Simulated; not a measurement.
**How settings change the result for random fluorite-type alloy of CaF2 and CdF2 (96 atoms)**

One fixed geometry of random fluorite-type alloy of CaF2 and CdF2 (96 atoms) is solved on a ladder of settings. A setting counts as converged where the r.m.s. difference of forces stays under 1 % of the r.m.s. force.

Main program and level: unnamed code; Kohn-Sham DFT, PBE, PAW (set soft_2), plane waves.

### 1. Set-up

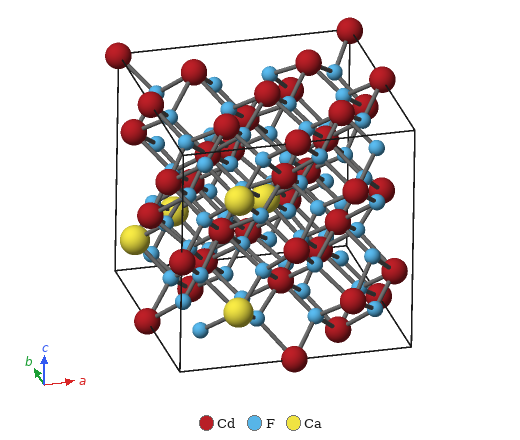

The starting structure, seen slightly off an axis (cadmium red, fluorine blue, calcium yellow). Some periodic images of atoms are drawn too.

The cell holds 96 atoms: 28 Cd, 64 F and 4 Ca. Its edges and angles: a = 10.798 Å, b = 10.798 Å, c = 10.798 Å, α = 90.0°, β = 90.0°, γ = 90.0°. It derives from CaF2 (fluorite-type) and CdF2, repeated 2×2×2. Fluorite-type CaF2, 2 x 2 x 2 conventional cells, 28 of 32 Ca sites given to Cd at random (x = 0.875), lattice by Vegard's rule (a = 5.399 Å); every coordinate displaced by a Gaussian of 0.09 Å.

Limits known from the start: The host structure and its lattice constant were typed by rule, without a check against the phase diagram. Only the Γ point is sampled in the main run, in a cell whose shortest periodic width is 11 Å.

### 2. Plane-wave single point

This run is the reference for what follows, at a cutoff of 420 eV.

File input.yaml:

```yaml
crystal:
  lattice:
    - [10.7982, 0.0, 0.0]
    - [0.0, 10.7982, 0.0]
    - [0.0, 0.0, 10.7982]
  atoms:
    - { symbol: Cd, position: [0.99781, 0.99575, 0.9943] }
    - { symbol: F, position: [0.12145, 0.12203, 0.12145] }
    - { symbol: F, position: [0.36885, 0.37628, 0.37203] }
    - { symbol: Cd, position: [0.99098, 0.24026, 0.23868] }
    - { symbol: F, position: [0.14031, 0.37776, 0.38033] }
    - { symbol: F, position: [0.36466, 0.12429, 0.14688] }
    - { symbol: Ca, position: [0.25046, 0.00272, 0.2439] }
    - { symbol: F, position: [0.39054, 0.12813, 0.36237] }
    - { symbol: F, position: [0.12028, 0.38628, 0.12995] }
    - { symbol: Cd, position: [0.25604, 0.24723, 0.98732] }
    - { symbol: F, position: [0.36761, 0.36017, 0.12774] }
    - { symbol: F, position: [0.11474, 0.11482, 0.37955] }
    - { symbol: Cd, position: [0.00582, 0.01064, 0.50084] }
    - { symbol: F, position: [0.13191, 0.12793, 0.62751] }
    - { symbol: F, position: [0.36174, 0.36512, 0.88164] }
    - { symbol: Cd, position: [0.00694, 0.24074, 0.76371] }
    - { symbol: F, position: [0.11568, 0.36643, 0.87479] }
    - { symbol: F, position: [0.37133, 0.11467, 0.62486] }
    - { symbol: Ca, position: [0.24949, 0.01213, 0.7558] }
    - { symbol: F, position: [0.37979, 0.11982, 0.87976] }
    - { symbol: F, position: [0.13234, 0.37534, 0.62427] }
    - { symbol: Cd, position: [0.24363, 0.25469, 0.50406] }
    - { symbol: F, position: [0.36785, 0.37836, 0.62572] }
    - { symbol: F, position: [0.12788, 0.11565, 0.88752] }
    - { symbol: Cd, position: [0.99983, 0.50108, 0.99977] }
    - { symbol: F, position: [0.13434, 0.62657, 0.12432] }
    - { symbol: F, position: [0.36593, 0.87569, 0.38028] }
    - { symbol: Ca, position: [0.00979, 0.74144, 0.26118] }
    - { symbol: F, position: [0.12275, 0.87316, 0.35756] }
    - { symbol: F, position: [0.3654, 0.61156, 0.12313] }
    - { symbol: Cd, position: [0.24465, 0.50505, 0.24591] }
    - { symbol: F, position: [0.36747, 0.62882, 0.37722] }
    - { symbol: F, position: [0.12422, 0.88943, 0.11369] }
    - { symbol: Cd, position: [0.25776, 0.75703, 0.99985] }
    - { symbol: F, position: [0.3684, 0.86649, 0.11463] }
    - { symbol: F, position: [0.1148, 0.64809, 0.36891] }
    - { symbol: Cd, position: [0.00286, 0.49248, 0.49119] }
    - { symbol: F, position: [0.13213, 0.62356, 0.61961] }
    - { symbol: F, position: [0.37563, 0.85942, 0.8802] }
    - { symbol: Cd, position: [0.99786, 0.74317, 0.75963] }
    - { symbol: F, position: [0.13085, 0.87739, 0.86082] }
    - { symbol: F, position: [0.38589, 0.63728, 0.61776] }
    - { symbol: Cd, position: [0.24977, 0.50075, 0.7419] }
    - { symbol: F, position: [0.37553, 0.63619, 0.87015] }
    - { symbol: F, position: [0.13801, 0.88344, 0.62395] }
    - { symbol: Cd, position: [0.25379, 0.75577, 0.49457] }
    - { symbol: F, position: [0.37227, 0.88191, 0.6363] }
    - { symbol: F, position: [0.11461, 0.61296, 0.87494] }
    - { symbol: Cd, position: [0.49668, 0.00664, 0.99868] }
    - { symbol: F, position: [0.62033, 0.12589, 0.1276] }
    - { symbol: F, position: [0.87138, 0.39803, 0.36864] }
    - { symbol: Cd, position: [0.49964, 0.24052, 0.25281] }
    - { symbol: F, position: [0.62086, 0.3688, 0.37545] }
    - { symbol: F, position: [0.87637, 0.12554, 0.131] }
    - { symbol: Cd, position: [0.74384, 0.99806, 0.24206] }
    - { symbol: F, position: [0.86015, 0.12213, 0.37716] }
    - { symbol: F, position: [0.63184, 0.37303, 0.12573] }
    - { symbol: Cd, position: [0.74971, 0.23645, 0.99844] }
    - { symbol: F, position: [0.87485, 0.36169, 0.1166] }
    - { symbol: F, position: [0.61228, 0.12312, 0.36808] }
    - { symbol: Cd, position: [0.49614, 0.9981, 0.50352] }
    - { symbol: F, position: [0.61593, 0.10325, 0.63746] }
    - { symbol: F, position: [0.87813, 0.36108, 0.89023] }
    - { symbol: Cd, position: [0.50779, 0.23948, 0.73405] }
    - { symbol: F, position: [0.63769, 0.36715, 0.87618] }
    - { symbol: F, position: [0.87737, 0.12511, 0.62401] }
    - { symbol: Cd, position: [0.74699, 0.99729, 0.74833] }
    - { symbol: F, position: [0.87415, 0.13206, 0.87107] }
    - { symbol: F, position: [0.61033, 0.36486, 0.6306] }
    - { symbol: Cd, position: [0.74846, 0.2603, 0.48437] }
    - { symbol: F, position: [0.88723, 0.35917, 0.62495] }
    - { symbol: F, position: [0.62557, 0.12222, 0.8655] }
    - { symbol: Cd, position: [0.50326, 0.5006, 0.992] }
    - { symbol: F, position: [0.62597, 0.60865, 0.14398] }
    - { symbol: F, position: [0.86584, 0.86127, 0.37676] }
    - { symbol: Cd, position: [0.50159, 0.74964, 0.24232] }
    - { symbol: F, position: [0.64174, 0.88368, 0.38463] }
    - { symbol: F, position: [0.86686, 0.6223, 0.1327] }
    [... 12 atom lines left out ...]
    - { symbol: Cd, position: [0.75951, 0.50502, 0.75307] }
    - { symbol: F, position: [0.86929, 0.62684, 0.88037] }
    - { symbol: F, position: [0.62566, 0.88566, 0.6124] }
    - { symbol: Cd, position: [0.75459, 0.7508, 0.49056] }
    - { symbol: F, position: [0.87034, 0.87527, 0.62237] }
    - { symbol: F, position: [0.62964, 0.61921, 0.87473] }
kpoints:
  mp_grid: { grid: [1, 1, 1] }
hamiltonian:
  xc: pbe
scf:
  occupations: { method: fermi_dirac, width: 0.05 }
output:
  forces: true
  stress: true
  populations: intrinsic
  dos:
    method: { smearing: { sigma: 0.1 } }
    de: 0.1
    projected: { site_lists: { Ca: [Ca], Cd: [Cd], F: [F] } }
  eigenvalues: true
  write_density: true
  write_potential: true
  volumetric_format: npy
```

Command:

```console
> dft run input.yaml --threads 8 --pin off --max-ram 15872MiB --backend cpu --events-out ev --progress --plain --runs-dir out
```

Numbers of over 12 decimals in the logs are rounded to 6 here.

Output:

```text
Engine: dft, x86_64-unknown-linux-gnu
Pseudopotentials: kind: paw
Pseudopotential: Cd, paw, valence charge 20, recommended cutoff 420 eV (normal), Cd.paw
Pseudopotential: F, paw, valence charge 7, recommended cutoff 420 eV (normal), F.paw
Pseudopotential: Ca, paw, valence charge 10, recommended cutoff 420 eV (normal), Ca.paw
[... 5 lines on functional and potentials left out ...]
Crystal: 96 atoms, lattice volume = 1259.082 Å³
Basis set: ecut = 420 eV, 24573 PW (Γ), exchange–correlation on 150×150×150 points (8 copies of the dense FFT grid, shifted against one another)
Bands: 629, of which v1, the nominal top of the filled ones, is band 524 counted from 1 (523 counted from 0)
Symmetry: 1 space group operations
Space group: P1 (ITA 1), of the structure as read, at distance tolerance 1.1e-4 Å
k-points: 1
[... 7 lines on functional and potentials left out ...]
Initial density: superposition of atomic densities (neutral atoms: chi_scale 0, normalization atom), corrected by the library's trained network
Initial wavefunctions: pseudopotential atomic-orbital guess
Functional: x = pbe(κ = 0.804, μ = 0.219515), c = pbe(β = 0.066725)
SCF iter   1: F=—  HF=-290170.343323 eV  |F-HF|=—  |Δ(HF+E_count)|=         —  Δρ=1.55e-3  dr2=2.67e-2  ethr=1.77e-3  ⟨swp⟩=5.0  Hψ=2084  notcnv=0  defer=95
preconditioner: auto → Resta (q_TF=auto, 2.646 Å⁻¹)  ε∞=4.6  [insulator: Δε(μ)=2.501 eV  Ē_g=15.810 eV  σ=0.050 eV  W_gap=1.00  n_scr=388 (ndim 8)  ℏωp=29.9 eV  f_vac=0.136  D(μ)=0.00/eV (n_scr^D=0)  ε∞_Penn≈4.6]
SCF iter   2: F=—  HF=-290170.353228 eV  |F-HF|=—  |Δ(HF+E_count)|=   9.90e-3  Δρ=7.14e-4  dr2=7.20e-3  ethr=2.55e-6  ⟨swp⟩=2.0  Hψ=1132  notcnv=0  defer=98
SCF iter   3: F=—  HF=-290170.354961 eV  |F-HF|=—  |Δ(HF+E_count)|=   1.73e-3  Δρ=3.10e-4  dr2=2.33e-3  ethr=6.87e-7  ⟨swp⟩=2.0  Hψ=876  notcnv=0  defer=98
SCF iter   4: F=—  HF=-290170.354704 eV  |F-HF|=—  |Δ(HF+E_count)|=   2.56e-4  Δρ=9.62e-5  dr2=1.81e-4  ethr=2.22e-7  ⟨swp⟩=2.0  Hψ=728  notcnv=0  defer=98
SCF iter   5: F=—  HF=-290170.354638 eV  |F-HF|=—  |Δ(HF+E_count)|=   6.61e-5  Δρ=6.37e-5  dr2=3.54e-5  ethr=1.72e-8  ⟨swp⟩=2.0  Hψ=901  notcnv=0  defer=98
SCF iter   6: F=—  HF=-290170.350455 eV  |F-HF|=—  |Δ(HF+E_count)|=   4.18e-3  Δρ=2.61e-5  dr2=6.45e-6  ethr=3.37e-9  ⟨swp⟩=2.0  Hψ=946  notcnv=0  defer=98
SCF iter   7: F=—  HF=-290170.350457 eV  |F-HF|=—  |Δ(HF+E_count)|=   2.53e-6  Δρ=8.51e-6  dr2=8.01e-7  ethr=6.16e-10  ⟨swp⟩=2.0  Hψ=946  notcnv=0  defer=98
SCF iter   8: F=—  HF=-290170.350458 eV  |F-HF|=—  |Δ(HF+E_count)|=   1.04e-6  Δρ=4.80e-6  dr2=1.99e-7  ethr=7.64e-11  ⟨swp⟩=2.0  Hψ=946  notcnv=0  defer=98
SCF iter   9: F=-290170.350458 eV  HF=-290170.350458 eV  |F-HF|=6.69e-9  |Δ(HF+E_count)|=   6.04e-8  Δρ=1.97e-6  dr2=3.19e-8  ethr=9.54e-12  ⟨swp⟩=14.0  Hψ=4817  notcnv=0
SCF 1 converged in 9 iterations: F = -290170.350458 eV  dr2 = 3.19e-8
  greatest PAW one-centre occupation: 1.001 electrons in one spin orbital (limit 2), on the Cd atom at site 78 (counted from 0), in its partial waves of l = 1
SCF converged after 9 iterations
Free energy (F): -290170.350458 eV
Harris-Foulkes:  -290170.350458 eV  (|F-HF|=6.69e-9)
Internal energy: -290170.350458 eV  (E = F + TS)
E sigma→0 (E₀):  -290170.350458 eV
Fermi energy:    8.087432 eV
--- Per-component energies (eV) ---
  E_band       = -14339.288390
  E_kinetic    = 28535.576344
  E_local      = -129766.273902  (includes V_loc(G=0)·N_el)
  E_nonlocal   = 6004.222889
  E_hartree    = 57041.208292
  E_xc         = -10592.133988
  E_vxc        = -13419.523063  (∫ρ·V_xc dr)
  E_paw        = -130704.757533  (= ΣΔE_a)
  E_vpaw       = -19775.830732  (= ΣTr[D̂ρ^β])
  E_aug_tail   = 0.132185  (compensation charges beyond the density's cutoff)
  E_ewald      = -110688.324745
  E_smearing   = -0.000000  (= −TS)
  E_closure    = 0.000000  (closes the sum)
  Σ components = -290170.350458   (vs F -290170.350458, Δ=0.00e0)
--- Forces (eV/Å), atoms counted from 1 ---
  atom   1  Cd    -0.06760781    -0.01700731     0.28603908
  atom   2  F      0.10244443     0.65482960     0.19958835
  atom   3  F      0.50052504     0.07053972     0.51014128
  atom   4  Cd     0.98941239     0.99576129     0.73478043
  atom   5  F     -1.12677245     0.04360661    -0.36143313
  atom   6  F      0.61917916    -0.13168370    -2.24085842
  atom   7  Ca    -0.82646232    -0.62752745     0.82072778
  atom   8  F     -1.93354732    -1.01924875     2.02571103
  atom   9  F     -0.23470397    -0.61964431    -0.11356223
  atom  10  Cd    -1.18065507    -0.16858977     2.22871328
  atom  11  F      0.42700885     0.40598222    -0.35759005
  atom  12  F      0.77637042     1.10922970    -0.82134384
  atom  13  Cd    -1.14590996    -1.64361732     0.58106112
  atom  14  F     -0.22036901     0.28326253     0.33306990
[...]
atom  95  F      0.57153519     0.09465639     0.67653149
  atom  96  F     -0.46975164     0.26638877    -0.02849264
  max |Σ_I F_I| component: 1.37e-4 eV/Å
--- Stress (GPa, compression-positive) ---
        8.384700       0.284011      -0.202075
        0.284011       8.366339      -0.665331
       -0.202075      -0.665331       8.029921
  P = ⅓ Tr σ = 8.2603 GPa (82.603 kbar)
--- Band table (eV) ---
  k-point 0: bands = ["-93.0513", "-92.9086", "-92.8785", "-92.8328", [... 613 levels ...], "18.5624", "18.6572", "18.6846", "18.7006", "18.7639", "18.7884", "18.9076", "18.9507", "18.9980", "19.0271", "19.0707", "19.1630"]
--- intrinsic populations: 96 sites ---
  site symbol       q [e]
     0     Cd     18.4518
     1      F      7.7979
     2      F      7.7996
[...]
95      F      7.7675
  spilling = 0.000000 (of n_electrons = 1048.000000)
```

Run time: 14 s. Hardware: 8 threads of Intel Xeon Platinum 8488C (Sapphire Rapids), shared host; peak memory 2.4 GiB; 94 s of CPU time.

The run gave:

| Quantity | Value |
| --- | --- |
| free energy | -290170.3505 eV |
| free energy per atom | -3022.6078 eV/atom |
| SCF cycles | 9 |
| pressure | 8.26 GPa |
| r.m.s. force component | 0.8674 eV/Å |
| longest force | 4.492 eV/Å |
| Fermi energy | 8.087 eV |
| gap (highest filled to lowest empty level) | 2.407 eV |

The r.m.s. force component of 0.87 eV/Å and the pressure of 8.3 GPa set the scale for the differences below.

### 3. Cutoff 350 eV

A lower cutoff means fewer plane waves; the question is what that does to the forces. It goes from 420 to 350 eV.

input.yaml, the sections that differ from step 2:

```yaml
output:
  forces: true
  stress: true
  populations: true
  dos:
    method: { smearing: { sigma: 0.15 } }
    de: 0.1
    projected: { site_lists: { Ca: [Ca], Cd: [Cd], F: [F] } }
  eigenvalues: true
basis:
  ecutwfc: "350 eV"
# crystal, kpoints, hamiltonian, scf: as in step 2
```

Output:

```text
Warning: basis.ecutwfc = 350 eV is below the records' recommended 420 eV, and the density's cutoff is lower with it unless basis.ecutrho_ratio is high enough to keep the records' density cutoff: compare with a run at a higher cutoff
[...]
Crystal: 96 atoms, lattice volume = 1259.082 Å³
Basis set: ecut = 350 eV, 18805 PW (Γ), exchange–correlation on 144×144×144 points (8 copies of the dense FFT grid, shifted against one another)
Bands: 629, of which v1, the nominal top of the filled ones, is band 524 counted from 1 (523 counted from 0)
Symmetry: 1 space group operations
[...]
k-points: 1
[...]
SCF iter   1: F=—  HF=-290163.337566 eV  |F-HF|=—  |Δ(HF+E_count)|=         —  Δρ=7.26e-3  dr2=1.27e-1  ethr=1.77e-3  ⟨swp⟩=5.0  Hψ=2084  notcnv=0  defer=92
[...]
SCF iter   8: F=—  HF=-290163.391020 eV  |F-HF|=—  |Δ(HF+E_count)|=   2.15e-6  Δρ=7.08e-6  dr2=4.22e-7  ethr=2.32e-10  ⟨swp⟩=2.0  Hψ=938  notcnv=0  defer=98
SCF iter   9: F=-290163.391021 eV  HF=-290163.391020 eV  |F-HF|=3.66e-8  |Δ(HF+E_count)|=   4.63e-7  Δρ=2.34e-6  dr2=6.35e-8  ethr=9.54e-12  ⟨swp⟩=11.0  Hψ=2962  notcnv=0
SCF 1 converged in 9 iterations: F = -290163.391021 eV  dr2 = 6.35e-8
[...]
SCF converged after 9 iterations
Free energy (F): -290163.391021 eV
[...]
Internal energy: -290163.391021 eV  (E = F + TS)
E sigma→0 (E₀):  -290163.391021 eV
Fermi energy:    8.077916 eV
[...]
Σ components = -290163.391021   (vs F -290163.391021, Δ=0.00e0)
--- Forces (eV/Å), atoms counted from 1 ---
  atom   1  Cd    -0.06680171    -0.01272452     0.28623160
  atom   2  F      0.10559366     0.63728225     0.17491728
  atom   3  F      0.48842262     0.06743719     0.50403358
  atom   4  Cd     0.98723807     0.99263639     0.73764366
[...]
atom  96  F     -0.45491970     0.26705494    -0.02685997
  max |Σ_I F_I| component: 8.40e-5 eV/Å
--- Stress (GPa, compression-positive) ---
        8.369829       0.284478      -0.198771
        0.284478       8.350532      -0.667166
       -0.198771      -0.667166       8.032496
  P = ⅓ Tr σ = 8.2510 GPa (82.510 kbar)
--- Band table (eV) ---
[...]
--- Löwdin populations: 96 sites ---
  site symbol       q [e]
     0     Cd     18.4426
     1      F      7.7278
     2      F      7.7297
[...]
95      F      7.7078
  spilling = 0.004225 (of n_electrons = 1048.000000)
```

The job ended after 12 s (8 threads; peak memory 1.9 GiB; 73 s of CPU time).

The program notes that the cutoff lies under the one recommended for these potentials.

Forces differ from the reference by 8.4 meV/Å r.m.s., 0.97 % of their size, within a tolerance of 1 %; the energy by +72 meV/atom.

### 4. Cutoff 300 eV

A lower cutoff means fewer plane waves; the question is what that does to the forces. It goes from 420 to 300 eV.

input.yaml, as its differences from that of step 3:

```diff
@@ -18,3 +18,3 @@
   dos:
-    method: { smearing: { sigma: 0.15 } }
+    method: { smearing: { sigma: 0.1 } }
     de: 0.1
@@ -23,2 +23,2 @@
 basis:
-  ecutwfc: "350 eV"
+  ecutwfc: "300 eV"
```

Output:

```text
[...]
Crystal: 96 atoms, lattice volume = 1259.082 Å³
Basis set: ecut = 300 eV, 14795 PW (Γ), exchange–correlation on 128×128×128 points (8 copies of the dense FFT grid, shifted against one another)
Bands: 629, of which v1, the nominal top of the filled ones, is band 524 counted from 1 (523 counted from 0)
Symmetry: 1 space group operations
[...]
k-points: 1
[...]
SCF iter   1: F=—  HF=-290124.434851 eV  |F-HF|=—  |Δ(HF+E_count)|=         —  Δρ=2.87e-2  dr2=2.33e0  ethr=1.77e-3  ⟨swp⟩=5.0  Hψ=2083  notcnv=0  defer=83
[...]
SCF iter   9: F=-290124.059840 eV  HF=-290124.059839 eV  |F-HF|=1.97e-7  |Δ(HF+E_count)|=   4.95e-7  Δρ=3.02e-6  dr2=9.46e-8  ethr=9.54e-12  ⟨swp⟩=8.0  Hψ=3232  notcnv=0
SCF 1 converged in 9 iterations: F = -290124.059840 eV  dr2 = 9.46e-8
[...]
SCF converged after 9 iterations
Free energy (F): -290124.059840 eV
[...]
Internal energy: -290124.059840 eV  (E = F + TS)
E sigma→0 (E₀):  -290124.059840 eV
Fermi energy:    8.040216 eV
[...]
--- Forces (eV/Å), atoms counted from 1 ---
  atom   1  Cd    -0.03979561    -0.08018665     0.30912101
  atom   2  F      0.08690343     0.63275665     0.22636791
  atom   3  F      0.53609374     0.08505616     0.52575837
  atom   4  Cd     0.93687005     0.98970945     0.66908762
  atom   5  F     -1.11260785    -0.00564278    -0.34095995
  atom   6  F      0.64457510    -0.09995165    -2.23269735
  atom   7  Ca    -0.81720583    -0.62446083     0.82062938
  atom   8  F     -1.91224560    -0.95313312     2.01367705
  atom   9  F     -0.19256318    -0.56796638    -0.10864993
  atom  10  Cd    -1.12993960    -0.13850362     2.15492116
  atom  11  F      0.40013750     0.42749322    -0.39528775
  atom  12  F      0.69477124     1.01904518    -0.76476167
  atom  13  Cd    -1.10993103    -1.58204517     0.53207884
  atom  14  F     -0.20242867     0.27377313     0.27239385
[...]
atom  95  F      0.50924608     0.11108806     0.64580317
  atom  96  F     -0.45742685     0.22157072    -0.03448724
  max |Σ_I F_I| component: 1.21e-4 eV/Å
--- Stress (GPa, compression-positive) ---
        8.512763       0.272451      -0.179868
        0.272451       8.564603      -0.632419
       -0.179868      -0.632419       8.203640
  P = ⅓ Tr σ = 8.4270 GPa (84.270 kbar)
--- Band table (eV) ---
[...]
--- Löwdin populations: 96 sites ---
  site symbol       q [e]
     0     Cd     18.4380
     1      F      7.7369
     2      F      7.7385
[...]
95      F      7.7163
  spilling = 0.003824 (of n_electrons = 1048.000000)
```

Wall time 8.5 s (8 threads); peak memory 1.7 GiB.

Forces differ from the reference by 47 meV/Å r.m.s., 5.4 % of their size, far over a tolerance of 1 %; the energy by +482 meV/atom, the pressure by +0.17 GPa and the gap by +0.011 eV. The setting is coarser than the default on purpose.

(Continued in part 2 of 3.)

[Logs are printed without paths, hosts, clocks, repeated set-up lines and the standing remarks that a program may print on its own settings, such as how far it seeks lower states.]

[Hosts, paths, dates, database ids (printed as entryN), source tags and the programs' standing remarks are cut or masked in the printed files.]
